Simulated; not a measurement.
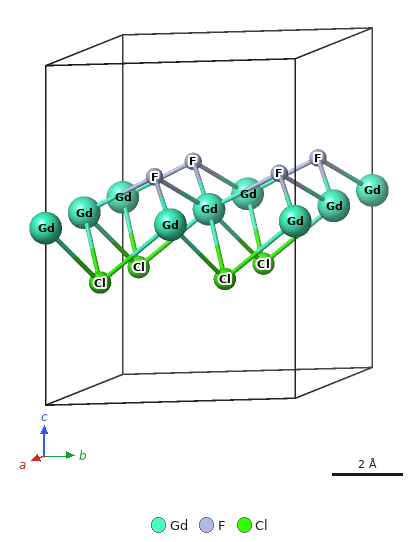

The structure as given in the input (ball-and-stick view of the 2 × 2 repeat of the cell, with the vacuum cut short, seen slightly off an axis).

Run report: GdClF, single-point calculation

GdClF (slab, 3 atoms in the cell), computed with DFT, PBE, dispersion d3bj, plane waves, PAW, spin-polarised.

Figures and captions count atoms from 1; the log counts them from 0 in places.

What the program printed
```
Engine: dft, aarch64-unknown-linux-gnu
Pseudopotentials: kind: paw
Pseudopotential: Gd, paw, valence charge 18, recommended cutoff 420 eV (normal), Gd.paw
Pseudopotential: F, paw, valence charge 7, recommended cutoff 420 eV (normal), F.paw
Pseudopotential: Cl, paw, valence charge 7, recommended cutoff 420 eV (normal), Cl.paw
Functional definition: PBE
  parameter kappa = 0.804
  parameter beta = 0.06672455060314922
  exchange = pbe_x(kappa = kappa, mu = beta*pi^2/3)
  correlation = pbe_c(beta = beta)
Crystal: 3 atoms, lattice volume = 378.781 Å³
Basis set: ecut = 420 eV, 7427 PW (Γ), exchange–correlation on 50×50×432 points (8 copies of the dense FFT grid, shifted against one another)
Bands: 24, of which v1, the nominal top of the filled ones, is band 16 counted from 1 (15 counted from 0)
Symmetry: 6 space group operations
k-points: 27 of 225 (time reversal used)
Non-local potential: Gd, projectors of the file, l = 0: 3, l = 1: 2, l = 2: 2, l = 3: 3
Non-local potential: F, projectors of the file, l = 0: 2, l = 1: 2, l = 2: 1
Non-local potential: Cl, projectors of the file, l = 0: 2, l = 1: 2, l = 2: 2
PAW form: soft (Blöchl's): semilocal exchange-correlation on the pseudo side does not see the compensation charge
PAW one-centre angular grid: Gd, 590 points (default); XC on 64 Gauss nodes
PAW one-centre angular grid: F, 110 points (default); XC on 64 Gauss nodes
PAW one-centre angular grid: Cl, 110 points (default); XC on 64 Gauss nodes
Initial density: superposition of atomic densities (neutral atoms: chi_scale 0, normalization atom, screened)
Starting moments: Σ|m| = 7.39 μB on 1 of 3 sites
Initial wavefunctions: pseudopotential atomic-orbital guess
Functional: x = pbe(κ = 0.804, μ = 0.2195149727645171), c = pbe(β = 0.06672455060314922)
SCF iter   1: F=—  HF=-11223.980827 eV  |F-HF|=—  |Δ(HF+E_count)|=         —  Δρ=6.83e-2 (↑6.83e-2 ↓6.35e-2)  dr2=3.26e0  dr2_m=1.44e1  M=6.840 μB ∫|m|=6.975 μB  β_m=1.00  ethr=3.10e-3  p=0.145 e·Å  V_vac-E_F(+/−)=7.28/3.43 eV  ⟨swp⟩=11.2  Hψ=9132  notcnv=0
efield: sawtooth ramp at fractional position 0.7779 (placed from the atoms, in the widest stretch of the axis that holds none; the zero of the levels goes with the place), width 0.4375; the density the first Hamiltonian is built on has a dipole p = 0.145 e·Å; `efield.dipole_correction` is off, so that where the cell repeats along the axis the dipole's images put a field D = 6.95e-2 V/Å through it; the planar-averaged density in the ramp window peaks in size at 8.7e-4 e/Å³
preconditioner: auto → LDOS  [metal: Δε(μ)=0.006 eV  Ē_g=10.151 eV  σ=0.100 eV  W_gap=0.03  n_scr=18 (ndim 8)  ℏωp=9.5 eV  f_vac=0.793  D(μ)=11.23/eV (n_scr^D=100)]
spin=Collinear: LDOS preconditioning applied to the charge; magnetization (m = ρ↑ − ρ↓) channel mixes plain (no charge-response kernel on spin).
SCF iter   2: F=—  HF=-11221.326349 eV  |F-HF|=—  |Δ(HF+E_count)|=    2.65e0  Δρ=1.01e-2 (↑1.01e-2 ↓7.00e-3)  dr2=9.45e-1  dr2_m=9.92e-2  M=6.602 μB ∫|m|=6.676 μB  β_m=0.30  ethr=3.10e-3  p=0.157 e·Å  V_vac-E_F(+/−)=6.20/2.53 eV  ⟨swp⟩=3.5  Hψ=3338  notcnv=0  defer=28
SCF iter   3: F=—  HF=-11223.496824 eV  |F-HF|=—  |Δ(HF+E_count)|=    2.17e0  Δρ=1.53e-2 (↑6.97e-3 ↓1.53e-2)  dr2=3.02e-1  dr2_m=3.99e-1  M=7.180 μB ∫|m|=7.213 μB  β_m=1.00  ethr=2.95e-3  p=0.169 e·Å  V_vac-E_F(+/−)=5.04/1.57 eV  ⟨swp⟩=3.5  Hψ=3601  notcnv=0  defer=28
SCF iter   4: F=—  HF=-11223.999699 eV  |F-HF|=—  |Δ(HF+E_count)|=   5.03e-1  Δρ=6.22e-3 (↑3.92e-3 ↓6.22e-3)  dr2=3.08e-1  dr2_m=8.45e-3  M=7.327 μB ∫|m|=7.353 μB  β_m=1.00  ethr=9.45e-4  p=0.168 e·Å  V_vac-E_F(+/−)=4.88/1.40 eV  ⟨swp⟩=2.9  Hψ=2335  notcnv=0  defer=30
SCF iter   5: F=—  HF=-11224.710664 eV  |F-HF|=—  |Δ(HF+E_count)|=   7.11e-1  Δρ=3.02e-3 (↑3.02e-3 ↓2.23e-3)  dr2=1.33e-1  dr2_m=1.22e-3  M=7.335 μB ∫|m|=7.360 μB  β_m=0.30  ethr=9.45e-4  p=0.162 e·Å  V_vac-E_F(+/−)=4.68/1.11 eV  ⟨swp⟩=3.2  Hψ=2549  notcnv=0  defer=27
Mixer restart at iter 5: flushing history
spin-set hold released at iteration 5 (site moments contracting): the magnetisation degrees of freedom join the quasi-Newton model from the next iteration; the mixer history was flushed
SCF iter   6: F=—  HF=-11225.116614 eV  |F-HF|=—  |Δ(HF+E_count)|=   4.06e-1  Δρ=4.11e-3 (↑2.81e-3 ↓4.11e-3)  dr2=2.07e-1  dr2_m=3.37e-3  M=7.454 μB ∫|m|=7.476 μB  β_m=0.65  ethr=4.15e-4  p=0.163 e·Å  V_vac-E_F(+/−)=4.62/1.06 eV  ⟨swp⟩=2.4  Hψ=2501  notcnv=0  defer=27
SCF iter   7: F=—  HF=-11225.508789 eV  |F-HF|=—  |Δ(HF+E_count)|=   3.92e-1  Δρ=6.31e-3 (↑3.30e-3 ↓6.31e-3)  dr2=7.66e-2  dr2_m=6.57e-2  M=7.257 μB ∫|m|=7.288 μB  β_m=0.51  ethr=4.15e-4  p=0.164 e·Å  V_vac-E_F(+/−)=4.60/1.05 eV  ⟨swp⟩=2.6  Hψ=2636  notcnv=0  defer=27
SCF iter   8: F=—  HF=-11225.519874 eV  |F-HF|=—  |Δ(HF+E_count)|=   1.11e-2  Δρ=6.61e-3 (↑2.53e-3 ↓6.61e-3)  dr2=3.02e-1  dr2_m=2.10e-2  M=7.726 μB ∫|m|=7.744 μB  β_m=0.39  ethr=2.39e-4  p=0.166 e·Å  V_vac-E_F(+/−)=4.51/1.00 eV  ⟨swp⟩=3.3  Hψ=3182  notcnv=0  defer=27
SCF iter   9: F=—  HF=-11225.513307 eV  |F-HF|=—  |Δ(HF+E_count)|=   6.57e-3  Δρ=5.61e-3 (↑2.26e-3 ↓5.61e-3)  dr2=2.30e-1  dr2_m=1.34e-2  M=7.711 μB ∫|m|=7.730 μB  β_m=0.22  ethr=2.39e-4  p=0.166 e·Å  V_vac-E_F(+/−)=4.56/1.05 eV  ⟨swp⟩=1.8  Hψ=1586  notcnv=0  defer=27
SCF iter  10: F=—  HF=-11225.492772 eV  |F-HF|=—  |Δ(HF+E_count)|=   2.05e-2  Δρ=1.72e-3 (↑1.72e-3 ↓1.68e-3)  dr2=7.05e-3  dr2_m=9.20e-3  M=7.420 μB ∫|m|=7.449 μB  β_m=0.61  ethr=2.39e-4  p=0.167 e·Å  V_vac-E_F(+/−)=4.71/1.22 eV  ⟨swp⟩=2.5  Hψ=2080  notcnv=0  defer=28
SCF iter  11: F=—  HF=-11225.501574 eV  |F-HF|=—  |Δ(HF+E_count)|=   8.80e-3  Δρ=3.43e-3 (↑1.18e-3 ↓3.43e-3)  dr2=2.48e-2  dr2_m=1.58e-2  M=7.255 μB ∫|m|=7.286 μB  β_m=0.61  ethr=2.20e-5  p=0.167 e·Å  V_vac-E_F(+/−)=4.75/1.26 eV  ⟨swp⟩=2.6  Hψ=2653  notcnv=0  defer=28
SCF iter  12: F=—  HF=-11225.502832 eV  |F-HF|=—  |Δ(HF+E_count)|=   1.26e-3  Δρ=2.31e-4 (↑2.31e-4 ↓1.95e-4)  dr2=7.68e-4  dr2_m=6.52e-5  M=7.326 μB ∫|m|=7.352 μB  β_m=0.78  ethr=2.20e-5  p=0.169 e·Å  V_vac-E_F(+/−)=4.70/1.23 eV  ⟨swp⟩=2.6  Hψ=2563  notcnv=0  defer=28
SCF iter  13: F=—  HF=-11225.503186 eV  |F-HF|=—  |Δ(HF+E_count)|=   3.54e-4  Δρ=6.18e-4 (↑1.92e-4 ↓6.18e-4)  dr2=1.14e-3  dr2_m=4.37e-4  M=7.281 μB ∫|m|=7.308 μB  β_m=0.89  ethr=2.40e-6  p=0.170 e·Å  V_vac-E_F(+/−)=4.69/1.25 eV  ⟨swp⟩=3.1  Hψ=2424  notcnv=0  defer=28  recentre
SCF iter  14: F=—  HF=-11225.503222 eV  |F-HF|=—  |Δ(HF+E_count)|=   3.58e-5  Δρ=3.24e-4 (↑2.23e-4 ↓3.24e-4)  dr2=9.79e-4  dr2_m=3.27e-5  M=7.316 μB ∫|m|=7.342 μB  β_m=0.59  ethr=2.40e-6  p=0.171 e·Å  V_vac-E_F(+/−)=4.68/1.24 eV  ⟨swp⟩=2.6  Hψ=2383  notcnv=0  defer=28
SCF iter  15: F=—  HF=-11225.503287 eV  |F-HF|=—  |Δ(HF+E_count)|=   6.54e-5  Δρ=8.46e-5 (↑5.98e-5 ↓8.46e-5)  dr2=6.68e-5  dr2_m=5.98e-6  M=7.287 μB ∫|m|=7.313 μB  β_m=0.79  ethr=2.40e-6  p=0.172 e·Å  V_vac-E_F(+/−)=4.67/1.25 eV  ⟨swp⟩=3.1  Hψ=2300  notcnv=0  defer=29
SCF iter  16: F=—  HF=-11225.503409 eV  |F-HF|=—  |Δ(HF+E_count)|=   1.22e-4  Δρ=3.58e-5 (↑2.64e-5 ↓3.58e-5)  dr2=1.45e-5  dr2_m=9.20e-7  M=7.281 μB ∫|m|=7.307 μB  β_m=0.76  ethr=2.09e-7  p=0.173 e·Å  V_vac-E_F(+/−)=4.66/1.25 eV  ⟨swp⟩=2.6  Hψ=2597  notcnv=0  defer=29
SCF iter  17: F=—  HF=-11225.503423 eV  |F-HF|=—  |Δ(HF+E_count)|=   1.44e-5  Δρ=1.58e-4 (↑4.67e-5 ↓1.58e-4)  dr2=8.58e-5  dr2_m=2.45e-5  M=7.287 μB ∫|m|=7.313 μB  β_m=0.67  ethr=4.53e-8  p=0.173 e·Å  V_vac-E_F(+/−)=4.65/1.25 eV  ⟨swp⟩=3.0  Hψ=2678  notcnv=0  defer=29  recentre
SCF iter  18: F=—  HF=-11225.503428 eV  |F-HF|=—  |Δ(HF+E_count)|=   4.74e-6  Δρ=9.61e-5 (↑2.98e-5 ↓9.61e-5)  dr2=3.33e-5  dr2_m=8.95e-6  M=7.287 μB ∫|m|=7.313 μB  β_m=0.57  ethr=4.53e-8  p=0.173 e·Å  V_vac-E_F(+/−)=4.66/1.25 eV  ⟨swp⟩=2.4  Hψ=2265  notcnv=0  defer=29
SCF iter  19: F=—  HF=-11225.503430 eV  |F-HF|=—  |Δ(HF+E_count)|=   1.68e-6  Δρ=2.28e-5 (↑1.30e-5 ↓2.28e-5)  dr2=3.30e-6  dr2_m=6.76e-7  M=7.285 μB ∫|m|=7.311 μB  β_m=0.78  ethr=4.53e-8  p=0.173 e·Å  V_vac-E_F(+/−)=4.66/1.25 eV  ⟨swp⟩=1.8  Hψ=1551  notcnv=0  defer=29
SCF iter  20: F=—  HF=-11225.503433 eV  |F-HF|=—  |Δ(HF+E_count)|=   3.58e-6  Δρ=3.29e-5 (↑1.24e-5 ↓3.29e-5)  dr2=6.18e-6  dr2_m=1.14e-6  M=7.287 μB ∫|m|=7.313 μB  β_m=0.78  ethr=1.03e-8  p=0.173 e·Å  V_vac-E_F(+/−)=4.66/1.26 eV  ⟨swp⟩=3.1  Hψ=2565  notcnv=0  defer=29
SCF iter  21: F=—  HF=-11225.503434 eV  |F-HF|=—  |Δ(HF+E_count)|=   1.11e-6  Δρ=1.02e-5 (↑5.97e-6 ↓1.02e-5)  dr2=3.34e-7  dr2_m=1.77e-7  M=7.289 μB ∫|m|=7.315 μB  β_m=0.78  ethr=1.03e-8  p=0.173 e·Å  V_vac-E_F(+/−)=4.66/1.26 eV  ⟨swp⟩=2.9  Hψ=2574  notcnv=0  defer=29
SCF iter  22: F=—  HF=-11225.503435 eV  |F-HF|=—  |Δ(HF+E_count)|=   4.14e-7  Δρ=1.62e-5 (↑6.13e-6 ↓1.62e-5)  dr2=8.19e-7  dr2_m=3.16e-7  M=7.288 μB ∫|m|=7.314 μB  β_m=0.76  ethr=1.05e-9  p=0.173 e·Å  V_vac-E_F(+/−)=4.66/1.26 eV  ⟨swp⟩=3.1  Hψ=2730  notcnv=0  defer=29  recentre
SCF iter  23: F=—  HF=-11225.503435 eV  |F-HF|=—  |Δ(HF+E_count)|=   1.38e-7  Δρ=9.48e-6 (↑3.34e-6 ↓9.48e-6)  dr2=3.01e-7  dr2_m=9.75e-8  M=7.288 μB ∫|m|=7.314 μB  β_m=0.81  ethr=1.05e-9  p=0.173 e·Å  V_vac-E_F(+/−)=4.66/1.25 eV  ⟨swp⟩=2.7  Hψ=2330  notcnv=0  defer=29
SCF iter  24: F=-11225.503435 eV  HF=-11225.503435 eV  |F-HF|=6.98e-9  |Δ(HF+E_count)|=   6.23e-8  Δρ=2.17e-6 (↑8.83e-7 ↓2.17e-6)  dr2=1.89e-8  dr2_m=4.56e-9  M=7.288 μB ∫|m|=7.314 μB  ethr=3.13e-10  p=0.173 e·Å  V_vac-E_F(+/−)=4.66/1.25 eV  ⟨swp⟩=12.2  Hψ=8608  notcnv=0
SCF 1 converged in 24 iterations: F = -11225.503435 eV  dr2 = 1.89e-8
  greatest PAW one-centre occupation: 0.999 electrons in one spin orbital (limit 2), on the Gd atom at site 0 (counted from 0), in its partial waves of l = 0
```

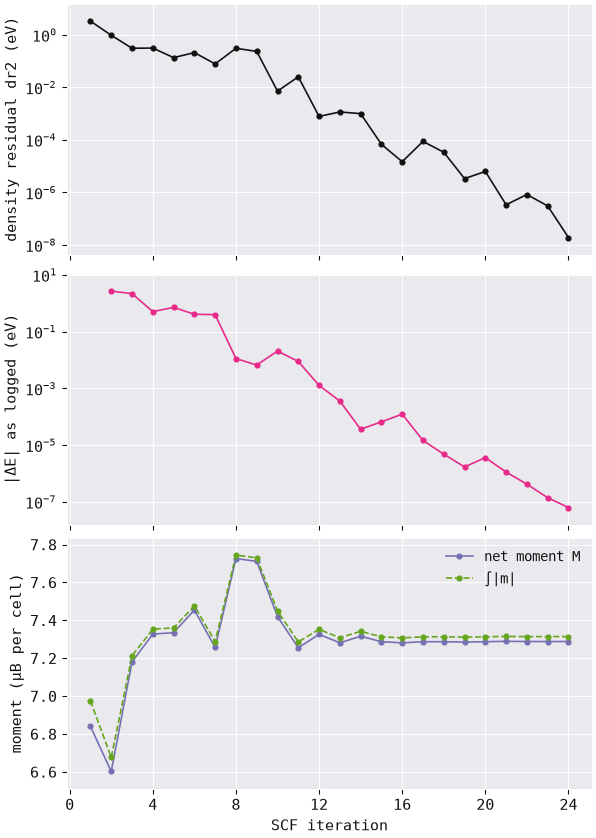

Convergence of the self-consistent field: density residual dr2, size of the energy change and magnetic moment against the SCF iteration. The residual falls unevenly and jumps up by a factor of two or more 4 times on the way down. The net moment goes from 6.8 to 7.3 μB per cell.

```
SCF converged after 24 iterations
Magnetization: 7.2877 μB (19.6439 up, 12.3561 down)
Absolute magnetization: 7.3137 μB (∫|ρ↑−ρ↓|, with the PAW one-centre terms)
Spin contamination: 0.0200 ħ² per cell (⟨S²⟩ above its minimum at these occupations)
Per-site moments (μB) at R_I (Å): [(6.708630444314542, 0.9965056399363067), (0.030851253701771324, 0.9965056399363067), (0.009973660751927863, 1.1439150675750365)]
Free energy (F): -11225.503435 eV
Harris-Foulkes:  -11225.503435 eV  (|F-HF|=6.98e-9)
Internal energy: -11225.468499 eV  (E = F + TS)
E sigma→0 (E₀):  -11225.485967 eV
Entropy (-TS):   -0.034936 eV (-11.645 meV/atom)
Fermi energy:    -3.042203 eV
Dipole field:    D = 0.082633 V/Å  (p = 0.172974 e·Å, saw-weighted)
Work function:   not extracted (applied field tilts the vacuum); planar V_es + V_field profile in the machine report
Levels:          The Fermi level and band energies are counted from a zero that moves with the ramp; work functions are not
--- Per-component energies (eV) ---
  E_band       = -520.589229
  E_kinetic    = 766.358033
  E_local      = -55851.127660  (includes V_loc(G=0)·N_el)
  E_nonlocal   = 404.037361
  E_hartree    = 27403.960276
  E_xc         = -418.217077
  E_vxc        = -474.780755  (∫ρ·V_xc dr)
  E_paw        = -7315.592447  (= ΣΔE_a)
  E_vpaw       = -174.939868  (= ΣTr[D̂ρ^β])
  E_aug_tail   = 0.002152  (compensation charges beyond the density's cutoff)
  E_efield     = -0.060541  (sawtooth field / dipole correction)
  E_vefield    = 1.952411  (∫n·V_field dr)
  E_ewald      = 23785.608998
  E_disp       = -0.437595  (pairwise vdW)
  E_smearing   = -0.034936  (= −TS)
  E_closure    = 0.000000  (closes the sum)
  Σ components = -11225.503435   (vs F -11225.503435, Δ=0.00e0)
--- Forces (eV/Å), atoms counted from 1 ---
  atom   1  Gd     0.00000000    -0.00000000     0.15685235
  atom   2  F      0.00000000    -0.00000000    -0.09819206
  atom   3  Cl     0.00000000     0.00000000    -0.05868130
  max |Σ_I F_I| component: 2.10e-5 eV/Å
--- 2D stress c σ (N/m, compression-positive) ---
       -0.013459      -0.000000      -0.000000
        0.000000      -0.013459       0.000000
        0.000000       0.000000       0.000000
  P = ½ c Tr σ = -0.0135 N/m
--- Band table (eV; the first three rows and the last of 54) ---
  k-point 0 ↑: bands = ["-48.9178", "-29.2225", "-26.4023", "-26.3226", "-26.3226", "-20.6097", "-10.9530", "-10.8528", "-10.8528", "-9.4150", "-8.4796", "-8.4796", "-7.7661", "-7.7661", "-7.6798", "-7.6326", "-7.4500", "-7.3027", "-7.3027", "-3.1940", "-2.2346", "-1.9622", "-1.9622", "-1.2531"]
  k-point 1 ↑: bands = ["-48.9161", "-29.2286", "-26.4739", "-26.3283", "-26.2605", "-20.6008", "-10.9455", "-10.8489", "-10.8434", "-9.3923", "-8.5343", "-8.4865", "-7.7661", "-7.7661", "-7.6767", "-7.6343", "-7.4530", "-7.3509", "-7.3200", "-3.1302", "-2.1839", "-2.0279", "-1.8881", "-1.1973"]
  k-point 2 ↑: bands = ["-48.9114", "-29.2466", "-26.5653", "-26.3443", "-26.1949", "-20.5747", "-10.9525", "-10.8177", "-10.8052", "-9.3421", "-8.6905", "-8.5068", "-7.7664", "-7.7664", "-7.6695", "-7.6402", "-7.4886", "-7.4288", "-7.3639", "-3.0078", "-2.2294", "-1.9450", "-1.6734", "-1.0319"]
  k-point 26 ↓: bands = ["-45.8000", "-29.2012", "-24.5627", "-24.2784", "-23.9851", "-20.2499", "-10.6708", "-10.6094", "-10.2685", "-9.4205", "-9.0163", "-8.8109", "-2.9352", "-2.8832", "-2.8225", "-2.7459", "-2.6946", "-2.6469", "-2.6406", "-1.2400", "-0.6002", "-0.1464", "1.0194", "1.9724"]
```

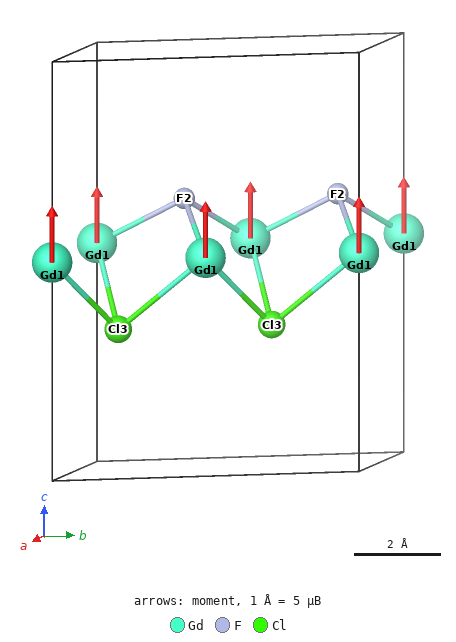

Magnetic moments of the sites as red arrows (ball-and-stick view of the 1 × 2 repeat of the cell, with the vacuum cut short, seen slightly off an axis; atoms are numbered from 1 in the order of the input); small moments hardly show. The run is collinear, so the axis drawn is arbitrary. Site moments: Gd1 (6.71 μB). They are counted near the atoms and needn't add up to the moment of the cell.

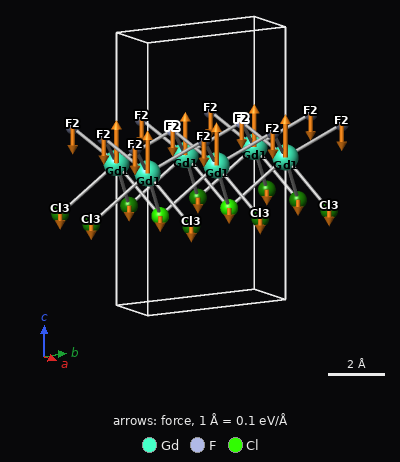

Forces on the atoms as orange arrows (ball-and-stick view of the 1 × 2 repeat of the cell, with the vacuum cut short, seen slightly off an axis; neighbours outside the cell are drawn fainter; atoms are numbered from 1 in the order of the input). The largest act on Gd1 (0.16 eV/Å); F2 (0.10 eV/Å); Cl3 (0.06 eV/Å). The geometry is not a stationary point of this energy.

This output came from the following input.

The input
```yaml
crystal:
  lattice:
    - [3.6970365374, 0.0, 0.0]
    - [-1.8485182687, 3.2017275601, 0.0]
    - [0.0, 0.0, 32.0]
  atoms:
    - { symbol: Gd, position: [0.0, 0.0, 0.5066565879], spin: 7.39 }
    - { symbol: F, position: [0.3333333333, 0.6666666667, 0.542010882] }
    - { symbol: Cl, position: [0.6666666667, 0.3333333333, 0.4513325302] }
  periodic: [true, true, false]
kpoints:
  mp_grid: { grid: [15, 15, 1] }
hamiltonian:
  xc: pbe
  dispersion: d3bj
scf:
  occupations: { method: gaussian, width: 0.1 }
  lower_state_search: "off"
output:
  forces: true
  eigenvalues: true
  stress: true
magnetization:
  spin_polarized: true
efield:
  axis: 3
  amplitude: 0.35
accuracy: medium
```

Launched with:
```bash
dft run input.yaml --threads 4 --pin off --max-ram 10240MiB --backend cpu --events-out ev --progress --plain --runs-dir out
```

Key numbers

- outcome: converged
- electrons treated: 32
- free energy: −11225.5034 eV
- Fermi energy: −3.042 eV
- gap on the k-point mesh: none (metallic)
- net moment of the cell: 7.29 μB
- integrated absolute moment: 7.31 μB
- largest force (length of the vector): 0.157 eV/Å
- hardware: 4 threads of Arm Neoverse N1, 24 GiB of memory available, shared host
- wall time: 48 s (CPU time 3.1 min)
- peak memory: 0.91 GiB

Settings chosen away from the usual ones: accuracy set to medium; basis.ecutwfc removed.
